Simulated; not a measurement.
**Single-point calculation, with input and output: GdO**

- system: GdO (F-43m, 2 atoms in the cell)
- method: DFT, PBE, plane waves, PAW, spin-polarised

The structure was built on a prototype by a generator; it need not be a known phase. Figures and captions count atoms from 1; the log counts them from 0 in places.

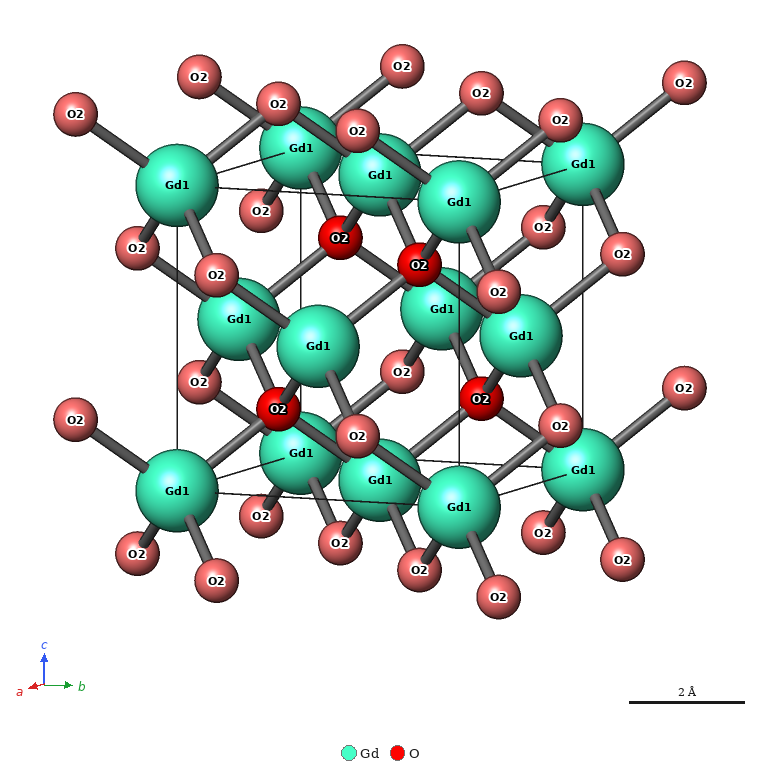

The structure as given in the input (ball-and-stick view of the cell 4 times as large as that of the calculation, set on its symmetry axes, seen slightly off an axis; neighbours outside the cell are drawn fainter; atoms are numbered from 1 in the order of the input). An atom can appear more than once, as a periodic image. Near neighbours in the periodic cell (some may lie outside the picture): Gd has 4 O at 2.33 Å; O has 4 Gd at 2.33 Å.

### Input
```yaml
crystal:
  lattice:
    - [0.0, 2.6934597603, 2.6934597603]
    - [2.6934597603, 0.0, 2.6934597603]
    - [2.6934597603, 2.6934597603, 0.0]
  atoms:
    - { symbol: Gd, position: [0.0, 0.0, 0.0], spin: 7.51 }
    - { symbol: O, position: [0.25, 0.25, 0.25] }
basis:
  ecutwfc: "800 eV"
kpoints:
  mp_grid: { grid: [10, 10, 10] }
hamiltonian:
  xc: pbe
scf:
  occupations: { method: gaussian, width: 0.05 }
  lower_state_search: standard
output:
  forces: true
  eigenvalues: true
  stress: true
magnetization:
  spin_polarized: true
```

Run as:
```bash
dft run input.yaml --threads 8 --pin off --max-ram 14336MiB --backend cpu --events-out ev --progress --plain --runs-dir out
```

### What the program printed
```
Engine: dft, aarch64-unknown-linux-gnu
Pseudopotentials: kind: paw
Pseudopotential: Gd, paw, valence charge 18, recommended cutoff 420 eV (normal), Gd.paw
Pseudopotential: O, paw, valence charge 6, recommended cutoff 420 eV (normal), O.paw
Functional definition: PBE
  parameter kappa = 0.804
  parameter beta = 0.06672455060314922
  exchange = pbe_x(kappa = kappa, mu = beta*pi^2/3)
  correlation = pbe_c(beta = beta)
Crystal: 2 atoms, lattice volume = 39.081 Å³
Basis set: ecut = 800 eV, 1989 PW (Γ), exchange–correlation on 72×72×72 points (8 copies of the dense FFT grid, shifted against one another)
Bands: 20, of which v1, the nominal top of the filled ones, is band 12 counted from 1 (11 counted from 0)
Symmetry: 24 space group operations
Space group: F-43m (ITA 216), of the structure as read, at distance tolerance 3.4e-5 Å
Magnetic group: BNS 216.74 (UNI 1576), of the structure as read, at distance tolerance 3.4e-5 Å
k-points: 47 of 1000 (time reversal used)
Non-local potential: Gd, projectors of the file, l = 0: 3, l = 1: 2, l = 2: 2, l = 3: 3
Non-local potential: O, projectors of the file, l = 0: 2, l = 1: 2, l = 2: 1
PAW form: soft (Blöchl's): semilocal exchange-correlation on the pseudo side does not see the compensation charge
PAW one-centre angular grid: Gd, 590 points (default); XC on 64 Gauss nodes
PAW one-centre angular grid: O, 110 points (default); XC on 64 Gauss nodes
Initial density: superposition of atomic densities (chi_scale 0.1, normalization cell, long waves kept (reshape's long-wave potential 0.00 eV rms))
Starting moments: Σ|m| = 7.51 μB on 1 of 2 sites
Initial wavefunctions: pseudopotential atomic-orbital guess
Functional: x = pbe(κ = 0.804, μ = 0.2195149727645171), c = pbe(β = 0.06672455060314922)
SCF iter   1: F=—  HF=-9903.084506 eV  |F-HF|=—  |Δ(HF+E_count)|=         —  Δρ=5.45e-2 (↑5.45e-2 ↓4.10e-2)  dr2=3.31e0  dr2_m=6.83e-2  M=6.907 μB ∫|m|=7.051 μB  β_m=0.30  ethr=3.10e-3  ⟨swp⟩=5.6  Hψ=8186  notcnv=0
Mixer restart at iter 1: flushing history
preconditioner: auto → Kerker (q_TF=auto, 2.515 Å⁻¹)  [metal: Δε(μ)=0.004 eV  Ē_g=12.648 eV  σ=0.050 eV  W_gap=0.05  n_scr=14 (ndim 8)  ℏωp=27.9 eV  f_vac=0.000  D(μ)=5.61/eV (n_scr^D=88)]
spin=Collinear: Kerker preconditioning applied to the charge; magnetization (m = ρ↑ − ρ↓) channel mixes plain (no charge-response kernel on spin).
SCF iter   2: F=—  HF=-9902.550322 eV  |F-HF|=—  |Δ(HF+E_count)|=   5.34e-1  Δρ=2.31e-2 (↑2.31e-2 ↓1.83e-2)  dr2=6.41e-1  dr2_m=3.38e-2  M=6.938 μB ∫|m|=7.061 μB  β_m=0.38  ethr=3.10e-3  ⟨swp⟩=2.7  Hψ=4044  notcnv=0  defer=145
SCF iter   3: F=—  HF=-9902.475056 eV  |F-HF|=—  |Δ(HF+E_count)|=   7.53e-2  Δρ=1.12e-2 (↑1.07e-2 ↓1.12e-2)  dr2=1.99e-1  dr2_m=1.18e-2  M=6.972 μB ∫|m|=7.078 μB  β_m=0.69  ethr=2.67e-3  ⟨swp⟩=2.3  Hψ=3143  notcnv=0  defer=137
SCF iter   4: F=—  HF=-9902.460142 eV  |F-HF|=—  |Δ(HF+E_count)|=   1.49e-2  Δρ=7.23e-3 (↑3.73e-3 ↓7.23e-3)  dr2=2.78e-2  dr2_m=3.31e-3  M=7.102 μB ∫|m|=7.187 μB  β_m=0.84  ethr=8.28e-4  ⟨swp⟩=2.3  Hψ=3517  notcnv=0  defer=137
SCF iter   5: F=—  HF=-9902.497856 eV  |F-HF|=—  |Δ(HF+E_count)|=   3.77e-2  Δρ=5.58e-3 (↑3.42e-3 ↓5.58e-3)  dr2=1.18e-2  dr2_m=5.12e-3  M=7.198 μB ∫|m|=7.274 μB  β_m=0.92  ethr=1.16e-4  ⟨swp⟩=2.2  Hψ=3947  notcnv=0  defer=130
SCF iter   6: F=—  HF=-9902.526232 eV  |F-HF|=—  |Δ(HF+E_count)|=   2.84e-2  Δρ=3.83e-3 (↑2.09e-3 ↓3.83e-3)  dr2=4.69e-3  dr2_m=2.41e-3  M=7.360 μB ∫|m|=7.420 μB  β_m=0.96  ethr=4.92e-5  ⟨swp⟩=2.0  Hψ=3630  notcnv=0  defer=130
SCF iter   7: F=—  HF=-9902.538456 eV  |F-HF|=—  |Δ(HF+E_count)|=   1.22e-2  Δρ=1.37e-3 (↑8.32e-4 ↓1.37e-3)  dr2=8.29e-4  dr2_m=3.01e-4  M=7.477 μB ∫|m|=7.521 μB  β_m=0.98  ethr=1.96e-5  ⟨swp⟩=2.2  Hψ=4036  notcnv=0  defer=121
SCF iter   8: F=—  HF=-9902.540576 eV  |F-HF|=—  |Δ(HF+E_count)|=   2.12e-3  Δρ=4.56e-4 (↑1.94e-4 ↓4.56e-4)  dr2=1.14e-4  dr2_m=2.08e-5  M=7.550 μB ∫|m|=7.583 μB  β_m=0.99  ethr=3.45e-6  ⟨swp⟩=2.2  Hψ=3683  notcnv=0  defer=119
SCF iter   9: F=—  HF=-9902.540629 eV  |F-HF|=—  |Δ(HF+E_count)|=   5.36e-5  Δρ=2.17e-4 (↑1.67e-4 ↓2.17e-4)  dr2=1.08e-5  dr2_m=1.15e-5  M=7.576 μB ∫|m|=7.604 μB  β_m=1.00  ethr=4.74e-7  ⟨swp⟩=2.6  Hψ=3481  notcnv=0  defer=119
SCF iter  10: F=—  HF=-9902.540798 eV  |F-HF|=—  |Δ(HF+E_count)|=   1.69e-4  Δρ=9.65e-5 (↑5.24e-5 ↓9.65e-5)  dr2=4.45e-6  dr2_m=1.10e-6  M=7.560 μB ∫|m|=7.591 μB  β_m=1.00  ethr=4.51e-8  ⟨swp⟩=2.6  Hψ=3488  notcnv=0  defer=119
SCF iter  11: F=—  HF=-9902.540811 eV  |F-HF|=—  |Δ(HF+E_count)|=   1.33e-5  Δρ=3.30e-5 (↑2.98e-5 ↓3.30e-5)  dr2=1.02e-6  dr2_m=4.17e-8  M=7.555 μB ∫|m|=7.587 μB  β_m=0.77  ethr=1.85e-8  ⟨swp⟩=2.6  Hψ=3134  notcnv=0  defer=119
SCF iter  12: F=—  HF=-9902.540811 eV  |F-HF|=—  |Δ(HF+E_count)|=   2.93e-7  Δρ=8.07e-6 (↑8.07e-6 ↓7.34e-6)  dr2=7.69e-8  dr2_m=1.12e-8  M=7.555 μB ∫|m|=7.587 μB  β_m=0.88  ethr=4.23e-9  ⟨swp⟩=2.1  Hψ=2651  notcnv=0  defer=118
SCF iter  13: F=-9902.540811 eV  HF=-9902.540811 eV  |F-HF|=5.08e-8  |Δ(HF+E_count)|=   4.00e-8  Δρ=1.13e-5 (↑3.18e-6 ↓1.13e-5)  dr2=6.95e-8  dr2_m=1.12e-8  M=7.554 μB ∫|m|=7.586 μB  ethr=3.21e-10  ⟨swp⟩=6.4  Hψ=7950  notcnv=0
SCF 1 converged in 13 iterations: F = -9902.540811 eV  dr2 = 6.95e-8
  greatest PAW one-centre occupation: 0.999 electrons in one spin orbital (limit 2), on the Gd atom at site 0 (counted from 0), in its partial waves of l = 0
```

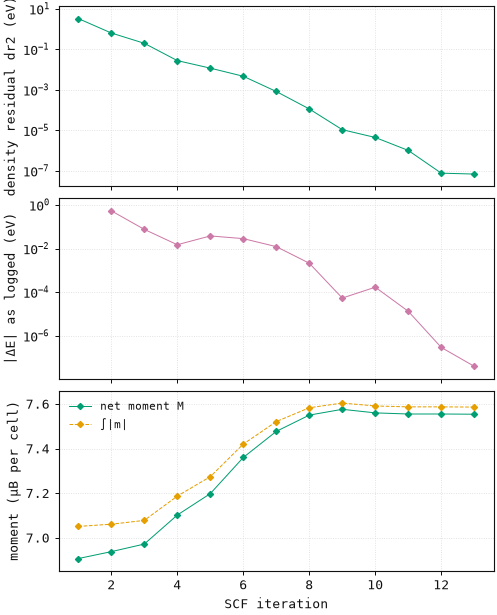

Convergence of the self-consistent field: density residual dr2, size of the energy change and magnetic moment against the SCF iteration. The residual falls at every step. The net moment goes from 6.9 to 7.6 μB per cell.

```
SCF converged after 13 iterations
Magnetization: 7.5544 μB (15.7772 up, 8.2228 down)
Absolute magnetization: 7.5866 μB (∫|ρ↑−ρ↓|, with the PAW one-centre terms)
Spin contamination: 0.0200 ħ² per cell (⟨S²⟩ above its minimum at these occupations)
Per-site moments (μB) at R_I (Å): [(6.829998743744309, 0.9621993878025148), (-0.005754559831956992, 0.9621993878025148)]
Free energy (F): -9902.540811 eV
Harris-Foulkes:  -9902.540811 eV  (|F-HF|=5.08e-8)
Internal energy: -9902.537549 eV  (E = F + TS)
E sigma→0 (E₀):  -9902.539180 eV
Entropy (-TS):   -0.003262 eV (-1.631 meV/atom)
Fermi energy:    12.603921 eV
--- Per-component energies (eV) ---
  E_band       = -20.289181
  E_kinetic    = 577.277886
  E_local      = -2483.682761  (includes V_loc(G=0)·N_el)
  E_nonlocal   = 340.266856
  E_hartree    = 1017.476393
  E_xc         = -307.410463
  E_vxc        = -347.548290  (∫ρ·V_xc dr)
  E_paw        = -6608.929666  (= ΣΔE_a)
  E_vpaw       = -141.541068  (= ΣTr[D̂ρ^β])
  E_aug_tail   = 0.000163  (compensation charges beyond the density's cutoff)
  E_ewald      = -2437.535958
  E_smearing   = -0.003262  (= −TS)
  E_closure    = 0.000000  (closes the sum)
  Σ components = -9902.540811   (vs F -9902.540811, Δ=0.00e0)
--- Forces (eV/Å), atoms counted from 1 ---
  atom   1  Gd     0.00000000    -0.00000000    -0.00000000
  atom   2  O     -0.00000000     0.00000000    -0.00000000
  max |Σ_I F_I| component: 9.25e-17 eV/Å
--- Stress (GPa, compression-positive) ---
       -0.011965      -0.000000      -0.000000
       -0.000000      -0.011965       0.000000
        0.000000      -0.000000      -0.011965
  P = ⅓ Tr σ = -0.0120 GPa (-0.120 kbar)
--- Band table (eV; the first three rows and the last of 94) ---
  k-point 0 ↑: bands = ["-32.8873", "-10.1892", "-10.1892", "-10.1892", "-6.9150", "6.6271", "6.6271", "6.6271", "7.8173", "7.8973", "7.8973", "7.8973", "8.0205", "8.0205", "8.0205", "10.4363", "15.1680", "15.1680", "17.1247", "17.1247"]
  k-point 1 ↑: bands = ["-32.8835", "-10.3027", "-10.1970", "-10.1970", "-6.8115", "6.5671", "6.6603", "6.6603", "7.8375", "7.8790", "7.8790", "7.8977", "7.9868", "8.0523", "8.0523", "10.8133", "14.9854", "14.9854", "16.8937", "17.3420"]
  k-point 2 ↑: bands = ["-32.8736", "-10.5686", "-10.2172", "-10.2172", "-6.5765", "6.5212", "6.7451", "6.7451", "7.8546", "7.8546", "7.8837", "7.8985", "7.9269", "8.1055", "8.1055", "11.6773", "14.7305", "14.7305", "16.3957", "17.6497"]
  k-point 46 ↓: bands = ["-29.7071", "-9.5098", "-8.2325", "-8.1106", "-5.1041", "7.0205", "7.5468", "8.0688", "12.8653", "12.9050", "12.9818", "12.9923", "13.0664", "13.1755", "13.2926", "13.5607", "14.2733", "17.0909", "18.3263", "19.5673"]
```

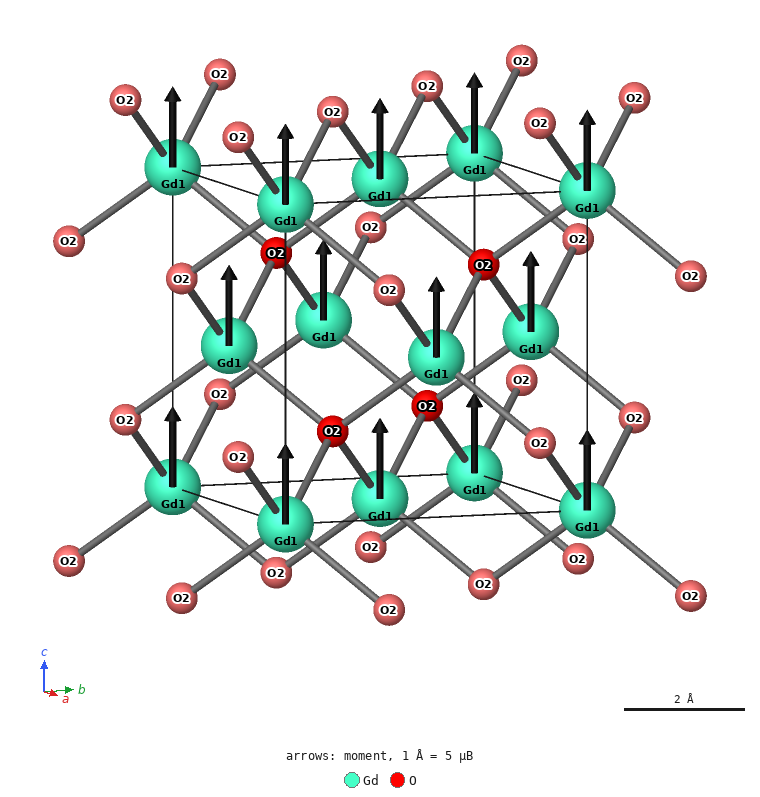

Magnetic moments of the sites as black arrows (ball-and-stick view of the cell 4 times as large as that of the calculation, set on its symmetry axes, seen at an oblique angle; neighbours outside the cell are drawn fainter; atoms are numbered from 1 in the order of the input); small moments hardly show. The run is collinear, so the axis drawn is arbitrary. Site moments: Gd1 (6.83 μB). They are counted near the atoms and needn't add up to the moment of the cell.

### Summary

| quantity | value |
| --- | --- |
| outcome | converged |
| space group (tolerance 0.01 Å) | F-43m (216) |
| electrons treated | 24 |
| free energy | −9902.5408 eV |
| Fermi energy | 12.604 eV |
| gap on the k-point mesh | none (metallic) |
| net moment of the cell | 7.55 μB |
| integrated absolute moment | 7.59 μB |
| pressure | −0.01 GPa |
| largest force (length of the vector) | under 0.001 eV/Å |
| hardware | 8 threads of Arm Neoverse V2, 24 GiB of memory available, shared host |
| wall time | 3.9 s (CPU time 27 s) |
| peak memory | 0.6 GiB |

### Remarks

Settings chosen away from the usual ones: scf.lower_state_search set to standard (from off); basis.ecutwfc set to 800 eV (from 420).
